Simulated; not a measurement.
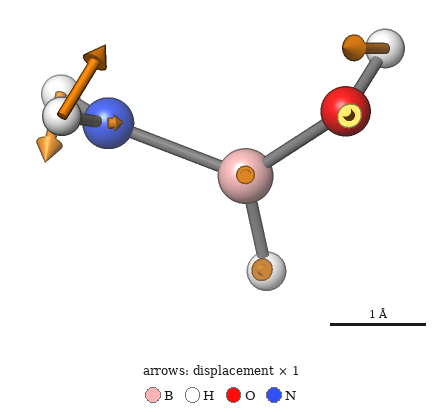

A relaxation of BNH$_{4}$O. The starting structure is drawn; orange arrows show the displacements, at their true length. The two geometries are superimposed by the best rigid fit.

Style: ball-and-stick. Shown at a tilt.

The run prepares the start of a later molecular dynamics calculation, from a guessed geometry.

Computed with RKS PBE0/def2-SVP.

Input file:
```yaml
crystal:
  periodic: [false, false, false]
  atoms:
    - { symbol: B, position_ang: [0.0, 0.0, 0.0] }
    - { symbol: H, position_ang: [0.0, 0.0, 1.19] }
    - { symbol: O, position_ang: [1.2211, 0.0, -0.705] }
    - { symbol: H, position_ang: [1.5209, -0.9519, -0.8599] }
    - { symbol: "N", position_ang: [-1.3423, 0.0, -0.775] }
    - { symbol: H, position_ang: [-2.0112, -0.8164, -0.6764] }
    - { symbol: H, position_ang: [-1.5914, 0.8164, -1.4036] }
basis:
  gaussian: { orbitals: def2-SVP }
hamiltonian:
  xc: pbe0
relax:
  f_tol: 0.02
  max_steps: 40
output:
  orbitals: {}
```

Command:
```bash
dft run input.yaml --threads 1 --pin off --max-ram 2048MiB --backend cpu --events-out ev --progress --plain --runs-dir out
```

Question: What happened in the run?

Answer: The energy falls by 164.7 kJ/mol in 12 geometry steps. Largest force component: 2.9 eV/Å at the start, 0.0036 eV/Å at the end. The atom that moves furthest after the best rigid fit is H7 (0.98 Å). Largest moves by element: H 0.98 Å, O 0.38 Å, B 0.20 Å, N 0.17 Å. Near-neighbour distances that change, for instance: B1–N5 1.550 → 1.407 Å, N5–H6 1.060 → 1.010 Å, O3–H4 1.010 → 0.962 Å, B1–O3 1.410 → 1.365 Å. Bond angles that change, for instance: H6–N5–H7 120.0° → 113.5°, B1–N5–H7 120.0° → 125.1°, B1–O3–H4 109.5° → 113.9°. Among other motions, groups turn about B1–O3 by about 90°, B1–N5 by about 65°.

The PBE0/def2-SVP relaxation behind this (7 atoms in its input) took 22 s of wall time on one thread of Arm Neoverse V1, with a peak memory of 0.12 GiB. The host was shared, so the time is rough. The program was a development build.
